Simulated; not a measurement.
Molecular dynamics, with input and output: SiH4O2 (part 1 of 2)

System: SiH4O2.
Method: RKS B3LYP-D4/def2-mTZVP.

It belongs to a series of runs on one base structure; here: dynamics from the last frame of an earlier run. Figures and captions count atoms from 1; the log counts them from 0 in places.

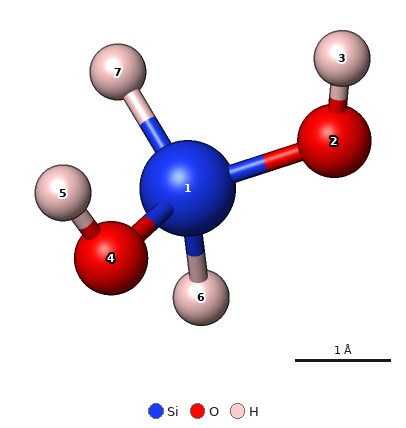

Figure 1. The structure as given in the input (ball-and-stick view, seen at a tilt; atoms are numbered from 1 in the order of the input). Bond lengths as drawn: H–O 0.99 to 1.00 Å, H–Si 1.47 to 1.50 Å and O–Si 1.65 to 1.71 Å.

### Input file
```yaml
crystal:
  periodic: [false, false, false]
  atoms:
    - { symbol: Si, position_ang: [-0.098679, 0.037472, -0.050201] }
    - { symbol: O, position_ang: [-0.276341, 0.18487, 1.586016] }
    - { symbol: H, position_ang: [-0.217341, -0.659497, 2.100429] }
    - { symbol: O, position_ang: [1.518351, -0.086941, -0.597349] }
    - { symbol: H, position_ang: [1.782586, -1.044819, -0.651818] }
    - { symbol: H, position_ang: [-0.516924, 1.364995, -0.614969] }
    - { symbol: H, position_ang: [-0.788981, -1.214344, -0.397581] }
basis:
  gaussian: { orbitals: def2-mTZVP }
hamiltonian:
  xc: b3lyp
  dispersion: d4
md:
  timestep: 0.25
  n_steps: 100
  ensemble: nvt_langevin
  temperature: 400.0
  initial_velocities: maxwell_boltzmann
  seed: 858711
  friction: 0.001
```

Hardware: 1 thread of AMD EPYC (Zen 3), 32 GiB of memory available, shared host.

Command:
```bash
dft run input.yaml --threads 1 --pin off --max-ram 2048MiB --backend cpu --events-out ev --progress --plain --runs-dir out
```

### Log
```
Engine: dft, x86_64-unknown-linux-gnu
Functional definition: B3LYP
  parameter a0 = 0.2
  parameter ax = 0.72
  parameter ac = 0.81
  exchange = (1 - a0 - ax)*slater_x + ax*b88_x + a0*exact_x
  correlation = (1 - ac)*vwn_rpa_c + ac*lyp_c
703 factors; their error is unknown
mean field evaluation 1: about -12032.1170 eV, gradient 7.6e1 eV
mean field evaluation 2: about -12006.9845 eV, gradient 1.4e2 eV
mean field evaluation 4: about -12041.2483 eV, gradient 4.7e0 eV
mean field evaluation 8: about -12041.2853 eV, gradient 2.8e-2 eV
mean field -12041.33891452 eV, -442.5110431959 hartree, gradient 4.1e-5 eV, S^2 0.000000; 0 other end points of the search recorded, 0 dependent functions left out
the calculation of the forces begins
reference -12041.33913637 eV, -442.5110513487 hartree; 17, 17 occupied and 65, 65 virtual orbitals, 703 factors
md step     0: t =     0.00 fs  T =   342.9 K  F+E_penalty+E_count = -12041.48959371 eV  E_kin = 0.310224 eV  (24 SCF iters)
these checks for a lower state are left out or cut short: starts, cluster_reference, orbital_swaps, neighbouring_geometries, increment
703 factors; their error is unknown
mean field evaluation 16: about -12041.2772 eV, gradient 6.5e-1 eV
mean field -12041.33180199 eV, -442.5107818152 hartree, gradient 2.2e-5 eV, S^2 0.000000; 0 other end points of the search recorded, 0 dependent functions left out
the calculation of the forces begins
reference -12041.33202404 eV, -442.5107899753 hartree; 17, 17 occupied and 65, 65 virtual orbitals, 703 factors
md step     1: t =     0.25 fs  T =   338.5 K  F+E_penalty+E_count = -12041.48250454 eV  E_kin = 0.306243 eV  (28 SCF iters)
[... from here on the SCF iterations and repeated set-up lines of each step are left out, up to the last step ...]
md step     2: t =     0.50 fs  T =   328.9 K  F+E_penalty+E_count = -12041.47394045 eV  E_kin = 0.297637 eV  (29 SCF iters)
md step     3: t =     0.75 fs  T =   330.2 K  F+E_penalty+E_count = -12041.46519373 eV  E_kin = 0.298808 eV  (28 SCF iters)
md step     4: t =     1.00 fs  T =   323.0 K  F+E_penalty+E_count = -12041.45720204 eV  E_kin = 0.292266 eV  (28 SCF iters)
md step     5: t =     1.25 fs  T =   311.8 K  F+E_penalty+E_count = -12041.45077162 eV  E_kin = 0.282144 eV  (28 SCF iters)
md step     6: t =     1.50 fs  T =   303.5 K  F+E_penalty+E_count = -12041.44684044 eV  E_kin = 0.274635 eV  (29 SCF iters)
md step     7: t =     1.75 fs  T =   307.4 K  F+E_penalty+E_count = -12041.44607907 eV  E_kin = 0.278164 eV  (29 SCF iters)
md step     8: t =     2.00 fs  T =   308.8 K  F+E_penalty+E_count = -12041.44854027 eV  E_kin = 0.279426 eV  (29 SCF iters)
md step     9: t =     2.25 fs  T =   316.7 K  F+E_penalty+E_count = -12041.45439255 eV  E_kin = 0.286568 eV  (28 SCF iters)
md step    10: t =     2.50 fs  T =   322.1 K  F+E_penalty+E_count = -12041.46325947 eV  E_kin = 0.291425 eV  (28 SCF iters)
md step    11: t =     2.75 fs  T =   332.1 K  F+E_penalty+E_count = -12041.47463468 eV  E_kin = 0.300465 eV  (28 SCF iters)
md step    12: t =     3.00 fs  T =   340.2 K  F+E_penalty+E_count = -12041.48832855 eV  E_kin = 0.307858 eV  (29 SCF iters)
md step    13: t =     3.25 fs  T =   357.4 K  F+E_penalty+E_count = -12041.50362493 eV  E_kin = 0.323394 eV  (28 SCF iters)
md step    14: t =     3.50 fs  T =   376.2 K  F+E_penalty+E_count = -12041.51894859 eV  E_kin = 0.340425 eV  (28 SCF iters)
md step    15: t =     3.75 fs  T =   378.1 K  F+E_penalty+E_count = -12041.53277649 eV  E_kin = 0.342137 eV  (29 SCF iters)
md step    16: t =     4.00 fs  T =   393.0 K  F+E_penalty+E_count = -12041.54387300 eV  E_kin = 0.355625 eV  (29 SCF iters)
md step    17: t =     4.25 fs  T =   395.5 K  F+E_penalty+E_count = -12041.55057712 eV  E_kin = 0.357848 eV  (26 SCF iters)
md step    18: t =     4.50 fs  T =   395.5 K  F+E_penalty+E_count = -12041.55148691 eV  E_kin = 0.357891 eV  (30 SCF iters)
md step    19: t =     4.75 fs  T =   389.6 K  F+E_penalty+E_count = -12041.54587715 eV  E_kin = 0.352516 eV  (29 SCF iters)
md step    20: t =     5.00 fs  T =   378.5 K  F+E_penalty+E_count = -12041.53393179 eV  E_kin = 0.342442 eV  (28 SCF iters)
md step    21: t =     5.25 fs  T =   360.1 K  F+E_penalty+E_count = -12041.51681825 eV  E_kin = 0.325799 eV  (28 SCF iters)
md step    22: t =     5.50 fs  T =   334.1 K  F+E_penalty+E_count = -12041.49674698 eV  E_kin = 0.302284 eV  (28 SCF iters)
md step    23: t =     5.75 fs  T =   314.4 K  F+E_penalty+E_count = -12041.47658526 eV  E_kin = 0.284481 eV  (28 SCF iters)
md step    24: t =     6.00 fs  T =   298.8 K  F+E_penalty+E_count = -12041.45907803 eV  E_kin = 0.270345 eV  (28 SCF iters)
md step    25: t =     6.25 fs  T =   286.5 K  F+E_penalty+E_count = -12041.44617479 eV  E_kin = 0.259225 eV  (28 SCF iters)
md step    26: t =     6.50 fs  T =   278.0 K  F+E_penalty+E_count = -12041.43911493 eV  E_kin = 0.251566 eV  (29 SCF iters)
md step    27: t =     6.75 fs  T =   281.1 K  F+E_penalty+E_count = -12041.43807342 eV  E_kin = 0.254351 eV  (28 SCF iters)
md step    28: t =     7.00 fs  T =   287.0 K  F+E_penalty+E_count = -12041.44220940 eV  E_kin = 0.259673 eV  (29 SCF iters)
md step    29: t =     7.25 fs  T =   291.6 K  F+E_penalty+E_count = -12041.44960995 eV  E_kin = 0.263848 eV  (29 SCF iters)
md step    30: t =     7.50 fs  T =   298.3 K  F+E_penalty+E_count = -12041.45721338 eV  E_kin = 0.269872 eV  (28 SCF iters)
md step    31: t =     7.75 fs  T =   301.7 K  F+E_penalty+E_count = -12041.46276884 eV  E_kin = 0.273019 eV  (28 SCF iters)
md step    32: t =     8.00 fs  T =   312.1 K  F+E_penalty+E_count = -12041.46488963 eV  E_kin = 0.282363 eV  (28 SCF iters)
md step    33: t =     8.25 fs  T =   306.7 K  F+E_penalty+E_count = -12041.46249135 eV  E_kin = 0.277502 eV  (28 SCF iters)
md step    34: t =     8.50 fs  T =   301.3 K  F+E_penalty+E_count = -12041.45533245 eV  E_kin = 0.272622 eV  (29 SCF iters)
md step    35: t =     8.75 fs  T =   289.5 K  F+E_penalty+E_count = -12041.44380921 eV  E_kin = 0.261960 eV  (29 SCF iters)
md step    36: t =     9.00 fs  T =   275.9 K  F+E_penalty+E_count = -12041.42901747 eV  E_kin = 0.249676 eV  (25 SCF iters)
md step    37: t =     9.25 fs  T =   263.5 K  F+E_penalty+E_count = -12041.41247029 eV  E_kin = 0.238388 eV  (28 SCF iters)
md step    38: t =     9.50 fs  T =   245.1 K  F+E_penalty+E_count = -12041.39573438 eV  E_kin = 0.221783 eV  (28 SCF iters)
md step    39: t =     9.75 fs  T =   228.2 K  F+E_penalty+E_count = -12041.38009402 eV  E_kin = 0.206489 eV  (28 SCF iters)
md step    40: t =    10.00 fs  T =   212.9 K  F+E_penalty+E_count = -12041.36688037 eV  E_kin = 0.192671 eV  (28 SCF iters)
md step    41: t =    10.25 fs  T =   199.4 K  F+E_penalty+E_count = -12041.35689994 eV  E_kin = 0.180423 eV  (28 SCF iters)
md step    42: t =    10.50 fs  T =   189.4 K  F+E_penalty+E_count = -12041.35018691 eV  E_kin = 0.171351 eV  (28 SCF iters)
md step    43: t =    10.75 fs  T =   185.3 K  F+E_penalty+E_count = -12041.34720230 eV  E_kin = 0.167697 eV  (29 SCF iters)
md step    44: t =    11.00 fs  T =   185.9 K  F+E_penalty+E_count = -12041.34827177 eV  E_kin = 0.168219 eV  (29 SCF iters)
md step    45: t =    11.25 fs  T =   188.8 K  F+E_penalty+E_count = -12041.35326787 eV  E_kin = 0.170854 eV  (28 SCF iters)
md step    46: t =    11.50 fs  T =   196.8 K  F+E_penalty+E_count = -12041.36189355 eV  E_kin = 0.178060 eV  (29 SCF iters)
md step    47: t =    11.75 fs  T =   210.5 K  F+E_penalty+E_count = -12041.37358377 eV  E_kin = 0.190440 eV  (29 SCF iters)
md step    48: t =    12.00 fs  T =   225.9 K  F+E_penalty+E_count = -12041.38728835 eV  E_kin = 0.204411 eV  (29 SCF iters)
md step    49: t =    12.25 fs  T =   245.1 K  F+E_penalty+E_count = -12041.40163696 eV  E_kin = 0.221756 eV  (28 SCF iters)
md step    50: t =    12.50 fs  T =   258.9 K  F+E_penalty+E_count = -12041.41492139 eV  E_kin = 0.234284 eV  (29 SCF iters)
md step    51: t =    12.75 fs  T =   263.8 K  F+E_penalty+E_count = -12041.42538931 eV  E_kin = 0.238719 eV  (28 SCF iters)
md step    52: t =    13.00 fs  T =   265.7 K  F+E_penalty+E_count = -12041.43178595 eV  E_kin = 0.240409 eV  (28 SCF iters)
md step    53: t =    13.25 fs  T =   267.0 K  F+E_penalty+E_count = -12041.43288928 eV  E_kin = 0.241591 eV  (28 SCF iters)
md step    54: t =    13.50 fs  T =   259.1 K  F+E_penalty+E_count = -12041.42832340 eV  E_kin = 0.234405 eV  (26 SCF iters)
md step    55: t =    13.75 fs  T =   249.0 K  F+E_penalty+E_count = -12041.41919625 eV  E_kin = 0.225257 eV  (28 SCF iters)
md step    56: t =    14.00 fs  T =   239.4 K  F+E_penalty+E_count = -12041.40739208 eV  E_kin = 0.216595 eV  (28 SCF iters)
md step    57: t =    14.25 fs  T =   225.3 K  F+E_penalty+E_count = -12041.39551679 eV  E_kin = 0.203835 eV  (28 SCF iters)
md step    58: t =    14.50 fs  T =   216.5 K  F+E_penalty+E_count = -12041.38646804 eV  E_kin = 0.195903 eV  (28 SCF iters)
md step    59: t =    14.75 fs  T =   211.8 K  F+E_penalty+E_count = -12041.38300805 eV  E_kin = 0.191660 eV  (28 SCF iters)
md step    60: t =    15.00 fs  T =   210.8 K  F+E_penalty+E_count = -12041.38679528 eV  E_kin = 0.190703 eV  (29 SCF iters)
md step    61: t =    15.25 fs  T =   221.5 K  F+E_penalty+E_count = -12041.39766273 eV  E_kin = 0.200388 eV  (29 SCF iters)
md step    62: t =    15.50 fs  T =   240.8 K  F+E_penalty+E_count = -12041.41370592 eV  E_kin = 0.217893 eV  (29 SCF iters)
md step    63: t =    15.75 fs  T =   269.0 K  F+E_penalty+E_count = -12041.43254944 eV  E_kin = 0.243432 eV  (29 SCF iters)
md step    64: t =    16.00 fs  T =   296.0 K  F+E_penalty+E_count = -12041.45159823 eV  E_kin = 0.267856 eV  (29 SCF iters)
md step    65: t =    16.25 fs  T =   317.1 K  F+E_penalty+E_count = -12041.46813249 eV  E_kin = 0.286874 eV  (29 SCF iters)
md step    66: t =    16.50 fs  T =   326.1 K  F+E_penalty+E_count = -12041.47997177 eV  E_kin = 0.295057 eV  (29 SCF iters)
md step    67: t =    16.75 fs  T =   331.7 K  F+E_penalty+E_count = -12041.48650964 eV  E_kin = 0.300091 eV  (29 SCF iters)
md step    68: t =    17.00 fs  T =   328.2 K  F+E_penalty+E_count = -12041.48815259 eV  E_kin = 0.296987 eV  (28 SCF iters)
md step    69: t =    17.25 fs  T =   323.7 K  F+E_penalty+E_count = -12041.48568287 eV  E_kin = 0.292935 eV  (28 SCF iters)
md step    70: t =    17.50 fs  T =   316.4 K  F+E_penalty+E_count = -12041.48046007 eV  E_kin = 0.286289 eV  (28 SCF iters)
md step    71: t =    17.75 fs  T =   305.4 K  F+E_penalty+E_count = -12041.47389373 eV  E_kin = 0.276301 eV  (29 SCF iters)
md step    72: t =    18.00 fs  T =   298.5 K  F+E_penalty+E_count = -12041.46719577 eV  E_kin = 0.270070 eV  (29 SCF iters)
md step    73: t =    18.25 fs  T =   286.9 K  F+E_penalty+E_count = -12041.46131866 eV  E_kin = 0.259620 eV  (26 SCF iters)
md step    74: t =    18.50 fs  T =   284.9 K  F+E_penalty+E_count = -12041.45725553 eV  E_kin = 0.257810 eV  (28 SCF iters)
md step    75: t =    18.75 fs  T =   284.4 K  F+E_penalty+E_count = -12041.45555401 eV  E_kin = 0.257354 eV  (28 SCF iters)
md step    76: t =    19.00 fs  T =   281.7 K  F+E_penalty+E_count = -12041.45616104 eV  E_kin = 0.254872 eV  (28 SCF iters)
md step    77: t =    19.25 fs  T =   284.8 K  F+E_penalty+E_count = -12041.45907294 eV  E_kin = 0.257721 eV  (29 SCF iters)
md step    78: t =    19.50 fs  T =   290.6 K  F+E_penalty+E_count = -12041.46377226 eV  E_kin = 0.262912 eV  (28 SCF iters)
md step    79: t =    19.75 fs  T =   299.4 K  F+E_penalty+E_count = -12041.47034033 eV  E_kin = 0.270919 eV  (28 SCF iters)
md step    80: t =    20.00 fs  T =   311.3 K  F+E_penalty+E_count = -12041.47852859 eV  E_kin = 0.281655 eV  (28 SCF iters)
md step    81: t =    20.25 fs  T =   330.2 K  F+E_penalty+E_count = -12041.48715279 eV  E_kin = 0.298754 eV  (28 SCF iters)
md step    82: t =    20.50 fs  T =   338.2 K  F+E_penalty+E_count = -12041.49552756 eV  E_kin = 0.306052 eV  (29 SCF iters)
md step    83: t =    20.75 fs  T =   342.8 K  F+E_penalty+E_count = -12041.50301546 eV  E_kin = 0.310140 eV  (28 SCF iters)
md step    84: t =    21.00 fs  T =   346.0 K  F+E_penalty+E_count = -12041.50829776 eV  E_kin = 0.313074 eV  (29 SCF iters)
md step    85: t =    21.25 fs  T =   347.0 K  F+E_penalty+E_count = -12041.51024880 eV  E_kin = 0.313933 eV  (28 SCF iters)
md step    86: t =    21.50 fs  T =   351.1 K  F+E_penalty+E_count = -12041.50774688 eV  E_kin = 0.317692 eV  (28 SCF iters)
md step    87: t =    21.75 fs  T =   343.3 K  F+E_penalty+E_count = -12041.50012091 eV  E_kin = 0.310598 eV  (28 SCF iters)
md step    88: t =    22.00 fs  T =   327.3 K  F+E_penalty+E_count = -12041.48753161 eV  E_kin = 0.296137 eV  (29 SCF iters)
md step    89: t =    22.25 fs  T =   310.8 K  F+E_penalty+E_count = -12041.47092558 eV  E_kin = 0.281219 eV  (28 SCF iters)
md step    90: t =    22.50 fs  T =   296.1 K  F+E_penalty+E_count = -12041.45253030 eV  E_kin = 0.267951 eV  (28 SCF iters)
md step    91: t =    22.75 fs  T =   272.6 K  F+E_penalty+E_count = -12041.43545175 eV  E_kin = 0.246650 eV  (29 SCF iters)
md step    92: t =    23.00 fs  T =   260.0 K  F+E_penalty+E_count = -12041.42248699 eV  E_kin = 0.235233 eV  (25 SCF iters)
md step    93: t =    23.25 fs  T =   252.2 K  F+E_penalty+E_count = -12041.41572554 eV  E_kin = 0.228210 eV  (29 SCF iters)
md step    94: t =    23.50 fs  T =   246.5 K  F+E_penalty+E_count = -12041.41549621 eV  E_kin = 0.223023 eV  (29 SCF iters)
md step    95: t =    23.75 fs  T =   252.0 K  F+E_penalty+E_count = -12041.42045465 eV  E_kin = 0.228045 eV  (29 SCF iters)
md step    96: t =    24.00 fs  T =   261.9 K  F+E_penalty+E_count = -12041.42904827 eV  E_kin = 0.237014 eV  (28 SCF iters)
md step    97: t =    24.25 fs  T =   269.5 K  F+E_penalty+E_count = -12041.43900226 eV  E_kin = 0.243812 eV  (28 SCF iters)
md step    98: t =    24.50 fs  T =   281.1 K  F+E_penalty+E_count = -12041.44759205 eV  E_kin = 0.254335 eV  (28 SCF iters)
md step    99: t =    24.75 fs  T =   292.7 K  F+E_penalty+E_count = -12041.45267366 eV  E_kin = 0.264869 eV  (28 SCF iters)
these checks for a lower state are left out or cut short: starts, cluster_reference, orbital_swaps, neighbouring_geometries, increment
703 factors; their error is unknown
mean field -12041.30147507 eV, -442.5096673214 hartree, gradient 2.0e-5 eV, S^2 0.000000; 0 other end points of the search recorded, 0 dependent functions left out
the calculation of the forces begins
reference -12041.30169801 eV, -442.5096755144 hartree; 17, 17 occupied and 65, 65 virtual orbitals, 703 factors
703 factors; their error is unknown
mean field evaluation 800: about -12041.3015 eV, gradient 2.0e-5 eV
mean field -12041.30147507 eV, -442.5096673214 hartree, gradient 2.0e-5 eV, S^2 0.000000; 1 other end points of the search recorded, 0 dependent functions left out
the calculation of the forces begins
reference -12041.30169801 eV, -442.5096755144 hartree; 17, 17 occupied and 65, 65 virtual orbitals, 703 factors
md step   100: t =    25.00 fs  T =   289.0 K  F+E_penalty+E_count = -12041.45320234 eV  E_kin = 0.261519 eV  (25 SCF iters)
```

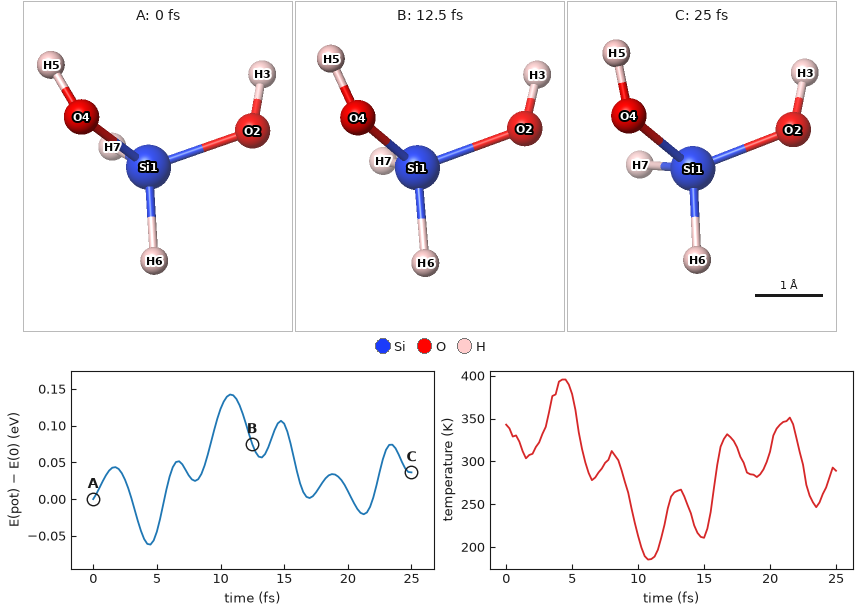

Figure 2. Frames of the molecular dynamics (ball-and-stick, seen at a tilt) above the curves, on which the letters mark them. The trajectory kept here has 101 frames over 25 fs. The temperature starts at 343 K, ranges from 185 to 396 K and averages 286 K over the second half. The potential energy ends 0.036 eV above its first value. After an unweighted best fit of the last frame on the first, the root-mean-square displacement is 0.20 Å, and H7 has moved furthest (0.33 Å).

```
Total energy: -12041.45342528 eV, -442.5152513887 hartree
Atom 0 at    -0.112092     0.045378    -0.077879 Å, force     1.916902    -0.262390    -2.025074 eV/Å
Atom 1 at    -0.290031     0.129727     1.525693 Å, force    -0.465371    -1.630719     1.930107 eV/Å
Atom 2 at    -0.244185    -0.723019     2.042233 Å, force    -0.107072     1.363987    -0.674147 eV/Å
Atom 3 at     1.535306    -0.054096    -0.486221 Å, force    -1.051701     0.522050     0.022941 eV/Å
Atom 4 at     2.094374    -0.783824    -0.220762 Å, force     0.002724    -0.341184     0.122133 eV/Å
Atom 5 at    -0.507769     1.340746    -0.623499 Å, force    -0.182980     0.180313     0.004235 eV/Å
Atom 6 at    -0.774222    -1.077358    -0.834976 Å, force    -0.112503     0.167943     0.619804 eV/Å
Dipole moment:    -0.035665    -0.517013     0.243872 e Å
```

Cost: the B3LYP-D4/def2-mTZVP dynamics run behind this (7 atoms in its input) needed 2.6 min (wall time) on one thread of AMD EPYC 7R43 (Zen 3). The machine was shared, and the program was a development build.
